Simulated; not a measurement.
Atomic calculation, with input and output: Ce⁴⁺

System: Ce⁴⁺ (Z = 58, 54 electrons) in the configuration [Xe].
Method: non-relativistic Kohn-Sham, exchange-only PBE, spin-polarised, spherical densities, point nucleus (the in-house radial solver).

### The input
```
Z 58
configuration [Xe]
relativity non-relativistic
functional pbe,
spin polarised
nucleus point
```

Energies in input and log are in hartree, lengths in bohr.

### The program's output
```
1s      1   1.0000       -1409.13325139
2s      1   1.0000        -220.46977280
2p      1   3.0000        -208.60760854
3s      1   1.0000         -48.72826626
3p      1   3.0000         -43.60222220
3d      1   5.0000         -34.05464119
4s      1   1.0000         -11.04517816
4p      1   3.0000          -9.12654641
4d      1   5.0000          -5.75808442
5s      1   1.0000          -2.70177049
5p      1   3.0000          -2.14157274
1s      2   1.0000       -1409.13325139
2s      2   1.0000        -220.46977280
2p      2   3.0000        -208.60760854
3s      2   1.0000         -48.72826626
3p      2   3.0000         -43.60222220
3d      2   5.0000         -34.05464119
4s      2   1.0000         -11.04517816
4p      2   3.0000          -9.12654641
4d      2   5.0000          -5.75808442
5s      2   1.0000          -2.70177049
5p      2   3.0000          -2.14157274
Etot -8563.342758067898
Ekin 8563.342757562936
Encl -20189.984865406954
Eh 3261.0075328093617
Exc -197.7081830332419
err 2.689816388262674e-09
it 14
```

### Slater integrals of the outer shells (hartree)

| integral | value |
| --- | --- |
| F0(5p,5p) | 0.5388 |
| F2(5p,5p) | 0.2931 |
| F0(5p,5s) | 0.5622 |
| G1(5p,5s) | 0.3877 |
| F0(5p,4d) | 0.6688 |
| F2(5p,4d) | 0.1965 |
| G1(5p,4d) | 0.0549 |
| G3(5p,4d) | 0.0543 |
| F0(5p,4p) | 0.6747 |
| F2(5p,4p) | 0.1843 |
| G0(5p,4p) | 0.0366 |
| G2(5p,4p) | 0.0477 |
| F0(5s,5s) | 0.5900 |
| F0(5s,4d) | 0.7218 |

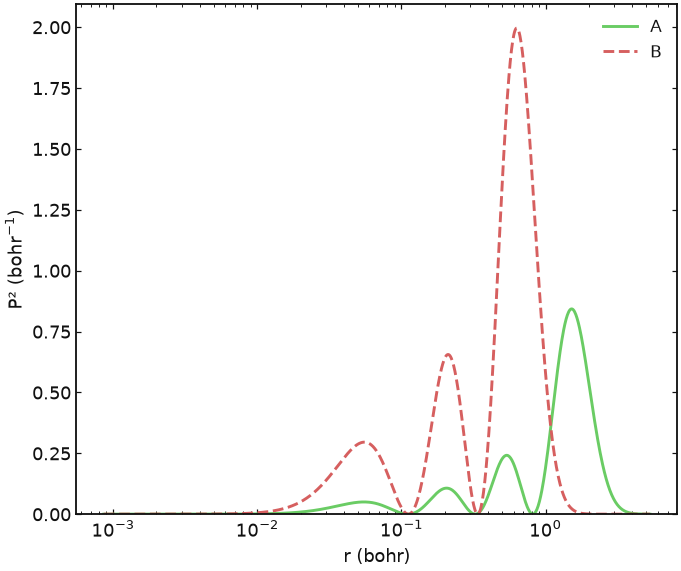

Figure 1. The radial probability densities P² of 4p and 5p. A is 5p; B is 4p. 4p: outer maximum at 0.630 bohr, ⟨r⟩ = 0.684 bohr, 2 nodes, eigenvalue −248.3 eV; 5p: outer maximum at 1.51 bohr, ⟨r⟩ = 1.67 bohr, 3 nodes, eigenvalue −58.3 eV.

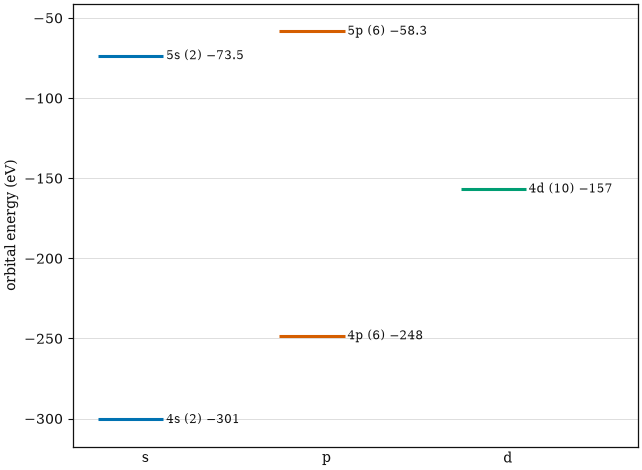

Figure 2. The outer levels are drawn (occupations in brackets). The highest occupied level is 5p at −58.3 eV. From the top down the occupied levels run 5p (−58.3 eV), 5s (−73.5 eV), 4d (−156.7 eV), 4p (−248.3 eV), 4s (−300.6 eV).

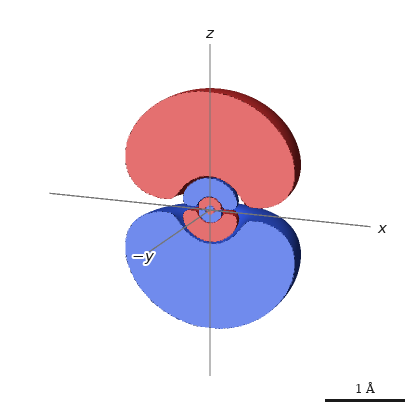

Figure 3. The 5p(z) orbital. The radial function comes from the spherical calculation and is multiplied by a real spherical harmonic; the overall sign is chosen so that the largest lobe of P(r) is positive. The surface of constant |ψ| that holds about 95 % of the electron is drawn, red where ψ is positive and blue where it is negative, with the half in front of the xz plane cut away and the cut face painted. It has the nodal plane xy and 3 radial nodes, at r = 0.111, 0.325 and 0.814 bohr. The outermost maximum of P² lies at 1.51 bohr, ⟨r⟩ = 1.67 bohr, 90 % of the charge lies within 2.40 bohr, and the eigenvalue is −58.3 eV, with 6 electrons in the shell.

### Summary

- outcome: converged
- total energy: −8563.3428 hartree
- kinetic energy: 8563.3428 hartree
- electron–nucleus energy: −20189.9849 hartree
- Hartree energy: 3261.0075 hartree
- exchange–correlation energy: −197.708183 hartree
- radius at density 0.001 e/bohr³: 3.36 bohr
- SCF iterations: 14
- hardware: 1 CPU thread, shared host

### Notes

Relativity is left out, which matters for an atom this heavy.

Run time: the run behind this took 0.19 s of wall time on one thread (processor not recorded).
